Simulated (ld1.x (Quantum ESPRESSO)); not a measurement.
# As: generating and testing an RRKJ potential, part 2 of 2

Task: generate the file, and judge it by its errors in other configurations, its logarithmic derivatives, its ghosts and its cutoff.

ld1.x (Quantum ESPRESSO) 7.5; LDA (PZ), non-relativistic. Step numbers count through all parts.

## (3) Transferability test

File As.test.in:

```
 &input
   title='As', zed=33., rel=0, dft='PZ', iswitch=2,
   config='[Ar] 3d10 4s2 4p1'
 /
 &test
   file_pseudo='As.UPF', nconf=10,
   configts(1)='3d10 4s2 4p1',
   configts(2)='3d10 4s2 4p3',
   configts(3)='3d10 4s2 4p2',
   configts(4)='3d10 4s2 4p0',
   configts(5)='3d9 4s2 4p4',
   configts(6)='3d10 4s0 4p5',
   configts(7)='3d10 4s2 4p2.5',
   configts(8)='3d10 4s1 4p4',
   configts(9)='3d10 4s2 4p1', lsdts(9)=1,
   configts(10)='3d10 4s2 4p3', lsdts(10)=1
 /
```

The run is started by

```
$ ld1.x < As.test.in > As.test.out
```

As.test.out, the pseudopotential blocks, each with the warnings that came before it:

```text
     Warning: n=3, l=2 expected 0 nodes, found 1
     ---------------------- Testing the pseudopotential ----------------------

     As

     atomic number is 33.00   valence charge is 15.00
     dft =PZ   lsd =0 sic =0 latt =0  beta=0.20 tr2=1.0E-14
     mesh =1209 r(mesh) =  99.83237 xmin = -7.00 dx = 0.01250

     n l     nl             e AE (Ry)        e PS (Ry)    De AE-PS (Ry)
     3 2     3D   1(10.00)       -4.65041       -4.65041        0.00000
     1 0     4S   1( 2.00)       -2.43929       -2.43929        0.00000
     2 1     4P   1( 1.00)       -1.68605       -1.68605        0.00000

     eps = 7.7E-15  iter = 18

     Etot =   -4463.015462 Ry,   -2231.507731 Ha,  -60722.418776 eV
     Etotps =  -207.731970 Ry,    -103.865985 Ha,   -2826.337437 eV

     Ekin =     225.400495 Ry,     112.700247 Ha,    3066.729964 eV
     Encl =    -416.869749 Ry,    -208.434874 Ha,   -5671.801873 eV
     Ehrt =     161.777285 Ry,      80.888642 Ha,    2201.092091 eV
     Ecxc =     -22.514998 Ry,     -11.257499 Ha,    -306.332151 eV
     Epseu=    -155.525003 Ry,     -77.762502 Ha,   -2116.025469 eV

     ---------------------- End of pseudopotential test ----------------------

     ---------------------- Testing the pseudopotential ----------------------

     As

     atomic number is 33.00   valence charge is 15.00
     dft =PZ   lsd =0 sic =0 latt =0  beta=0.20 tr2=1.0E-14
     mesh =1209 r(mesh) =  99.83237 xmin = -7.00 dx = 0.01250

     n l     nl             e AE (Ry)        e PS (Ry)    De AE-PS (Ry)
     3 2     3D   1(10.00)       -3.08485       -3.10099        0.01614  !
     1 0     4S   1( 2.00)       -1.04747       -1.04909        0.00162
     2 1     4P   1( 3.00)       -0.39541       -0.39627        0.00086

     eps = 7.2E-15  iter = 20

     Etot =   -4465.037907 Ry,   -2232.518953 Ha,  -60749.935543 eV
     Etotps =  -209.756012 Ry,    -104.878006 Ha,   -2853.875932 eV
     dEtot_ae =      -2.022445 Ry
     dEtot_ps =      -2.024042 Ry,   Delta E=       0.001597 Ry

     Ekin =     226.188739 Ry,     113.094369 Ha,    3077.454567 eV
     Encl =    -440.202647 Ry,    -220.101323 Ha,   -5989.262124 eV
     Ehrt =     182.909454 Ry,      91.454727 Ha,    2488.609907 eV
     Ecxc =     -23.621402 Ry,     -11.810701 Ha,    -321.385548 eV
     Epseu=    -155.030157 Ry,     -77.515078 Ha,   -2109.292734 eV

     ---------------------- End of pseudopotential test ----------------------

     ---------------------- Testing the pseudopotential ----------------------

     As

     atomic number is 33.00   valence charge is 15.00
     dft =PZ   lsd =0 sic =0 latt =0  beta=0.20 tr2=1.0E-14
     mesh =1209 r(mesh) =  99.83237 xmin = -7.00 dx = 0.01250

     n l     nl             e AE (Ry)        e PS (Ry)    De AE-PS (Ry)
     3 2     3D   1(10.00)       -3.80236       -3.81308        0.01072  !
     1 0     4S   1( 2.00)       -1.69784       -1.69928        0.00143
     2 1     4P   1( 2.00)       -0.99662       -0.99761        0.00099

     eps = 1.3E-15  iter = 16

     Etot =   -4464.350536 Ry,   -2232.175268 Ha,  -60740.583381 eV
     Etotps =  -209.067653 Ry,    -104.533827 Ha,   -2844.510331 eV
     dEtot_ae =      -1.335074 Ry
     dEtot_ps =      -1.335683 Ry,   Delta E=       0.000609 Ry

     Ekin =     225.864448 Ry,     112.932224 Ha,    3073.042362 eV
     Encl =    -429.492868 Ry,    -214.746434 Ha,   -5843.548159 eV
     Ehrt =     172.837156 Ry,      86.418578 Ha,    2351.569308 eV
     Ecxc =     -23.106674 Ry,     -11.553337 Ha,    -314.382319 eV
     Epseu=    -155.169715 Ry,     -77.584857 Ha,   -2111.191523 eV

     ---------------------- End of pseudopotential test ----------------------

     ---------------------- Testing the pseudopotential ----------------------

     As

     atomic number is 33.00   valence charge is 15.00
     dft =PZ   lsd =0 sic =0 latt =0  beta=0.20 tr2=1.0E-14
     mesh =1209 r(mesh) =  99.83237 xmin = -7.00 dx = 0.01250

     n l     nl             e AE (Ry)        e PS (Ry)    De AE-PS (Ry)
     3 2     3D   1(10.00)       -5.60426       -5.58757       -0.01669  !
     1 0     4S   1( 2.00)       -3.24687       -3.24376       -0.00312
     2 1     4P   1( 0.00)       -2.43983       -2.43715       -0.00267

     eps = 6.7E-15  iter = 14

     Etot =   -4460.956986 Ry,   -2230.478493 Ha,  -60694.411791 eV
     Etotps =  -205.674665 Ry,    -102.837333 Ha,   -2798.346380 eV
     dEtot_ae =       2.058475 Ry
     dEtot_ps =       2.057305 Ry,   Delta E=       0.001171 Ry

     Ekin =     224.830076 Ry,     112.415038 Ha,    3058.969018 eV
     Encl =    -402.706299 Ry,    -201.353150 Ha,   -5479.098326 eV
     Ehrt =     150.234146 Ry,      75.117073 Ha,    2044.039686 eV
     Ecxc =     -21.887162 Ry,     -10.943581 Ha,    -297.790010 eV
     Epseu=    -156.145426 Ry,     -78.072713 Ha,   -2124.466748 eV

     ---------------------- End of pseudopotential test ----------------------

     ---------------------- Testing the pseudopotential ----------------------

     As

     atomic number is 33.00   valence charge is 15.00
     dft =PZ   lsd =0 sic =0 latt =0  beta=0.20 tr2=1.0E-14
     mesh =1209 r(mesh) =  99.83237 xmin = -7.00 dx = 0.01250

     n l     nl             e AE (Ry)        e PS (Ry)    De AE-PS (Ry)
     3 2     3D   1( 9.00)       -3.88249       -3.92330        0.04082  !
     1 0     4S   1( 2.00)       -1.20683       -1.20740        0.00058
     2 1     4P   1( 4.00)       -0.48782       -0.48349       -0.00433

     eps = 6.5E-15  iter = 23

     Etot =   -4461.999352 Ry,   -2230.999676 Ha,  -60708.593904 eV
     Etotps =  -206.684212 Ry,    -103.342106 Ha,   -2812.081961 eV
     dEtot_ae =       1.016109 Ry
     dEtot_ps =       1.047758 Ry,   Delta E=      -0.031649 Ry

     Ekin =     212.785384 Ry,     106.392692 Ha,    2895.092632 eV
     Encl =    -427.527315 Ry,    -213.763658 Ha,   -5816.805454 eV
     Ehrt =     174.114094 Ry,      87.057047 Ha,    2368.942930 eV
     Ecxc =     -22.509191 Ry,     -11.254595 Ha,    -306.253140 eV
     Epseu=    -143.547184 Ry,     -71.773592 Ha,   -1953.058928 eV

     ---------------------- End of pseudopotential test ----------------------

     ---------------------- Testing the pseudopotential ----------------------

     As

     atomic number is 33.00   valence charge is 15.00
     dft =PZ   lsd =0 sic =0 latt =0  beta=0.20 tr2=1.0E-14
     mesh =1209 r(mesh) =  99.83237 xmin = -7.00 dx = 0.01250

     n l     nl             e AE (Ry)        e PS (Ry)    De AE-PS (Ry)
     3 2     3D   1(10.00)       -3.30427       -3.32457        0.02029  !
     1 0     4S   1( 0.00)       -1.16384       -1.16524        0.00140
     2 1     4P   1( 5.00)       -0.48069       -0.48121        0.00052

     eps = 4.1E-15  iter = 21

     Etot =   -4463.701727 Ry,   -2231.850864 Ha,  -60731.755896 eV
     Etotps =  -208.418269 Ry,    -104.209135 Ha,   -2835.675010 eV
     dEtot_ae =      -0.686266 Ry
     dEtot_ps =      -0.686299 Ry,   Delta E=       0.000033 Ry

     Ekin =     227.730150 Ry,     113.865075 Ha,    3098.426538 eV
     Encl =    -436.711210 Ry,    -218.355605 Ha,   -5941.758701 eV
     Ehrt =     180.156845 Ry,      90.078422 Ha,    2451.158745 eV
     Ecxc =     -23.430768 Ry,     -11.715384 Ha,    -318.791843 eV
     Epseu=    -156.163286 Ry,     -78.081643 Ha,   -2124.709750 eV

     ---------------------- End of pseudopotential test ----------------------

     ---------------------- Testing the pseudopotential ----------------------

     As

     atomic number is 33.00   valence charge is 15.00
     dft =PZ   lsd =0 sic =0 latt =0  beta=0.20 tr2=1.0E-14
     mesh =1209 r(mesh) =  99.83237 xmin = -7.00 dx = 0.01250

     n l     nl             e AE (Ry)        e PS (Ry)    De AE-PS (Ry)
     3 2     3D   1(10.00)       -3.42503       -3.43908        0.01405  !
     1 0     4S   1( 2.00)       -1.35914       -1.36080        0.00166
     2 1     4P   1( 2.50)       -0.68307       -0.68410        0.00103

     eps = 2.9E-15  iter = 21

     Etot =   -4464.769475 Ry,   -2232.384738 Ha,  -60746.283346 eV
     Etotps =  -209.487102 Ry,    -104.743551 Ha,   -2850.217223 eV
     dEtot_ae =      -1.754013 Ry
     dEtot_ps =      -1.755132 Ry,   Delta E=       0.001118 Ry

     Ekin =     226.046482 Ry,     113.023241 Ha,    3075.519072 eV
     Encl =    -435.120961 Ry,    -217.560481 Ha,   -5920.122269 eV
     Ehrt =     178.040613 Ry,      89.020307 Ha,    2422.365947 eV
     Ecxc =     -23.376741 Ry,     -11.688371 Ha,    -318.056765 eV
     Epseu=    -155.076495 Ry,     -77.538248 Ha,   -2109.923208 eV

     ---------------------- End of pseudopotential test ----------------------

     ---------------------- Testing the pseudopotential ----------------------

     As

     atomic number is 33.00   valence charge is 15.00
     dft =PZ   lsd =0 sic =0 latt =0  beta=0.20 tr2=1.0E-14
     mesh =1209 r(mesh) =  99.83237 xmin = -7.00 dx = 0.01250

     n l     nl             e AE (Ry)        e PS (Ry)    De AE-PS (Ry)
     3 2     3D   1(10.00)       -3.19775       -3.21546        0.01772  !
     1 0     4S   1( 1.00)       -1.10806       -1.10950        0.00145
     2 1     4P   1( 4.00)       -0.43973       -0.44040        0.00068

     eps = 8.1E-15  iter = 21

     Etot =   -4464.377584 Ry,   -2232.188792 Ha,  -60740.951391 eV
     Etotps =  -209.094931 Ry,    -104.547465 Ha,   -2844.881462 eV
     dEtot_ae =      -1.362122 Ry
     dEtot_ps =      -1.362961 Ry,   Delta E=       0.000839 Ry

     Ekin =     226.937104 Ry,     113.468552 Ha,    3087.636595 eV
     Encl =    -438.417452 Ry,    -219.208726 Ha,   -5964.973306 eV
     Ehrt =     181.488116 Ry,      90.744058 Ha,    2469.271616 eV
     Ecxc =     -23.521568 Ry,     -11.760784 Ha,    -320.027242 eV
     Epseu=    -155.581131 Ry,     -77.790566 Ha,   -2116.789126 eV

     ---------------------- End of pseudopotential test ----------------------

     ---------------------- Testing the pseudopotential ----------------------

     As

     atomic number is 33.00   valence charge is 15.00
     dft =PZ   lsd =1 sic =0 latt =0  beta=0.20 tr2=1.0E-14
     mesh =1209 r(mesh) =  99.83237 xmin = -7.00 dx = 0.01250

     n l     nl             e AE (Ry)        e PS (Ry)    De AE-PS (Ry)
     3 2     3D   1( 5.00)       -4.65303       -4.65235       -0.00068
     1 0     4S   1( 1.00)       -2.46874       -2.47020        0.00146
     2 1     4P   1( 1.00)       -1.71532       -1.71643        0.00111
     3 2     3D   2( 5.00)       -4.64299       -4.64322        0.00023
     1 0     4S   2( 1.00)       -2.40208       -2.40003       -0.00205
     2 1     4P   2( 0.00)       -1.64860       -1.64701       -0.00159

     eps = 7.0E-15  iter = 18

     Etot =   -4463.031961 Ry,   -2231.515981 Ha,  -60722.643260 eV
     Etotps =  -207.749140 Ry,    -103.874570 Ha,   -2826.571047 eV
     dEtot_ae =      -0.016499 Ry
     dEtot_ps =      -0.017170 Ry,   Delta E=       0.000671 Ry

     Ekin =     225.414710 Ry,     112.707355 Ha,    3066.923369 eV
     Encl =    -416.907642 Ry,    -208.453821 Ha,   -5672.317435 eV
     Ehrt =     161.807028 Ry,      80.903514 Ha,    2201.496762 eV
     Ecxc =     -22.535226 Ry,     -11.267613 Ha,    -306.607368 eV
     Epseu=    -155.528010 Ry,     -77.764005 Ha,   -2116.066375 eV

     ---------------------- End of pseudopotential test ----------------------

     ---------------------- Testing the pseudopotential ----------------------

     As

     atomic number is 33.00   valence charge is 15.00
     dft =PZ   lsd =1 sic =0 latt =0  beta=0.20 tr2=1.0E-14
     mesh =1209 r(mesh) =  99.83237 xmin = -7.00 dx = 0.01250

     n l     nl             e AE (Ry)        e PS (Ry)    De AE-PS (Ry)
     3 2     3D   1( 5.00)       -3.07151       -3.08514        0.01363  !
     1 0     4S   1( 1.00)       -1.09175       -1.09509        0.00334
     2 1     4P   1( 3.00)       -0.43843       -0.44019        0.00176
     3 2     3D   2( 5.00)       -3.05077       -3.06687        0.01610  !
     1 0     4S   2( 1.00)       -0.95066       -0.94738       -0.00329
     2 1     4P   2( 0.00)       -0.30406       -0.30185       -0.00221

     eps = 8.3E-15  iter = 20

     Etot =   -4465.134928 Ry,   -2232.567464 Ha,  -60751.255582 eV
     Etotps =  -209.856055 Ry,    -104.928028 Ha,   -2855.237087 eV
     dEtot_ae =      -2.119466 Ry
     dEtot_ps =      -2.124085 Ry,   Delta E=       0.004619 Ry

     Ekin =     226.265064 Ry,     113.132532 Ha,    3078.493027 eV
     Encl =    -440.573641 Ry,    -220.286820 Ha,   -5994.309757 eV
     Ehrt =     183.235307 Ry,      91.617653 Ha,    2493.043353 eV
     Ecxc =     -23.749330 Ry,     -11.874665 Ha,    -323.126102 eV
     Epseu=    -155.033455 Ry,     -77.516727 Ha,   -2109.337608 eV

     ---------------------- End of pseudopotential test ----------------------
```

Energies count from the reference configuration 3d10 4s2 4p1; the error is all-electron less pseudo. Spin-polarised rows fill open shells by Hund's rule and count from the unpolarised reference. The frozen-core shift comes from a second all-electron run, not shown, with the core orbitals held at their reference shape; it is that run's ΔE less the relaxed one.

```csv
valence configuration,charge,ΔE all-electron (eV),error AE − PS (meV),frozen-core shift (meV)
3d10 4s2 4p3,0,-27.517,+22,+0.9
3d10 4s2 4p2,+1,-18.165,+8.3,+0.4
3d10 4s2 4p0,+3,28.007,+16,+1.3
3d9 4s2 4p4,0,13.825,-431,+330
3d10 4s0 4p5,0,-9.337,+0.4,+0.2
3d10 4s2 4p2.5,+0.5,-23.865,+15,+0.7
3d10 4s1 4p4,0,-18.533,+11,+0.3
3d10 4s2 4p1 (spin-polarised),+2,-0.224,+9.1,+0.2
3d10 4s2 4p3 (spin-polarised),0,-28.837,+63,+1.6
```

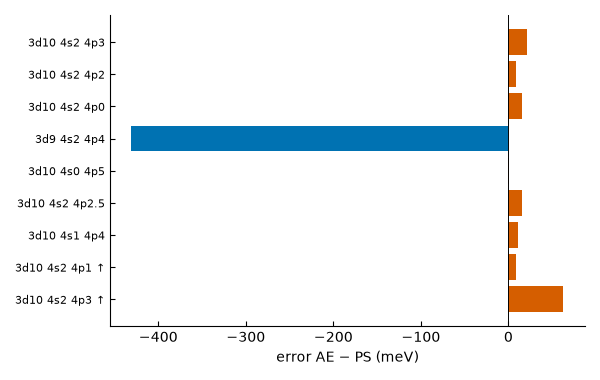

Error of the potential in each test configuration; ↑ marks spin-polarised tests.

## (4) Logarithmic derivatives

Taken from the files of the generation run. The phase is arctan(r·u′/u) with u = r·R, unwrapped, with energies in Ry. A pole is an energy at which the radial function vanishes at the test radius. The pseudo phase is shifted by a multiple of π to meet the all-electron one at the reference energy. Levels narrower than the energy grid can be missing from the poles. The last column is the largest difference on the grid between −1 and +1 Ry.

| channel | radius (bohr) | reference (Ry) | poles AE | poles PS | window around the reference with phases within 0.05 rad (Ry) | largest difference near zero (rad) |
| --- | --- | --- | --- | --- | --- | --- |
| s | 2.30 | -2.44 | -1.18 | -1.23, 1.26 | below 0.0 | 1.287 |
| p | 2.30 | -1.69 | 0.08 | 0.04 | below 2.1 | 0.011 |
| d | 2.30 | -4.65 | -4.63, 2.38 | -4.63, 2.93 | below -1.1 | 0.239 |

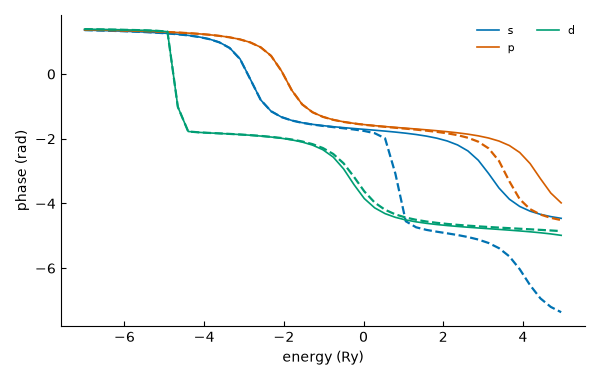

All-electron (solid) and pseudo (dashed) phases against energy.

## (5) Plane-wave convergence, by spherical Bessel functions

This step uses the generator's waves and projectors in a separate script. Basis: spherical Bessel functions vanishing at 20 bohr, q² up to the cutoff; potential fixed at the reference.

All-electron valence levels (Ry): 4s -2.4393, 4p -1.6861, 3d -4.6504. The lowest levels of each channel (Ry) by cutoff; the last column sums, over occupied levels, occupation times the distance from the level at 400 Ry. A positive value at high cutoff is not a bound level.

```csv
cutoff (Ry),s #1,p #1,d #1,f #1,Σ f·Δε (mRy)
8,-2.3326,-1.6611,-0.8808,-0.2952,37935.1
15,-2.4149,-1.6726,-0.9790,-0.2959,36776.9
25,-2.4277,-1.6849,-1.0945,-0.2960,35583.4
40,-2.4345,-1.6860,-1.4768,-0.2960,31745.9
55,-2.4389,-1.6861,-2.5126,-0.2960,21378.8
80,-2.4393,-1.6861,-4.1196,-0.2960,5307.9
110,-2.4393,-1.6861,-4.6288,-0.2960,215.9
160,-2.4393,-1.6861,-4.6493,-0.2960,11.1
180,-2.4393,-1.6861,-4.6501,-0.2960,3.2
230,-2.4393,-1.6861,-4.6503,-0.2960,1.3
260,-2.4393,-1.6861,-4.6504,-0.2960,0.4
350,-2.4393,-1.6861,-4.6504,-0.2960,0.0
400,-2.4393,-1.6861,-4.6504,-0.2960,0.0
```

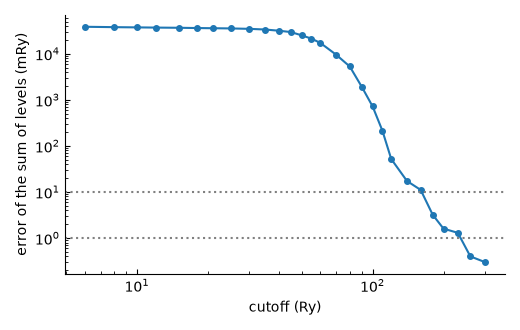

Occupation-weighted error of the valence levels against the cutoff; the dotted lines mark 10 and 1 mRy.

The sum stays within 10 mRy from 180 Ry and within 1 mRy from 260 Ry. The sum leaves out empty levels, which can need more. Ghost test: no level below the all-electron spectrum of its channel (s, p, d, f tested).

## (6) What came out

The summary covers parts 1 to 2.

| quantity | value |
| --- | --- |
| cutoffs for 10 and 1 mRy, occupied levels | 180 Ry and 260 Ry |
| bound ghosts | none found |
| largest test error (AE − PS), unpolarised tests | -431 meV, for 3d9 4s2 4p4 |
| largest phase difference near zero energy, channels read | 1.287 rad |

In words: The worst unpolarised test, 3d9 4s2 4p4, is off by 431 meV on 13.8 eV; by total energies transferability rates as poor. Freezing the core accounts for most of it. It counts as very hard, with 180 Ry needed at the looser tolerance. The slowest occupied level is 3d: taken alone it needs 180 Ry to come within 1 mRy, against 55 Ry for 4s. It is free of bound ghosts as far as tested. Near zero energy the largest phase difference among the channels read is 1.29 rad, in the s channel. The pseudo curves have a pole with no partner nearby in the atom's: s at 1.26 Ry. At positive energy that is a spurious or a displaced resonance. These are tests on the free atom; a crystal test is still owed.

The calculation behind this took 2.5 s (wall time) on one thread (processor not recorded).
